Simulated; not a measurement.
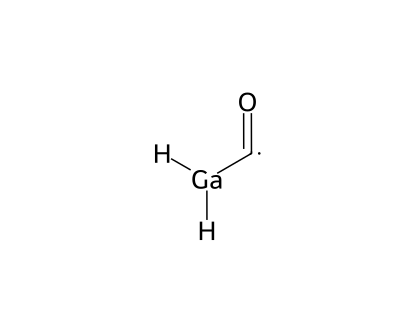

(Drawn from a calculation with the program.)

2D structure. Charge 0, doublet.

Question: Transcribe the drawing into SMILES.

Answer: O=[C][GaH2]

Question: What is the molecular formula?

Answer: CH2GaO.

The PBE0-D4/def2-TZVP relaxation behind this (5 atoms in its input) needed 58 s of wall time on 2 threads of Arm Neoverse V1. The host was shared, so the time is rough. The program was a development build.
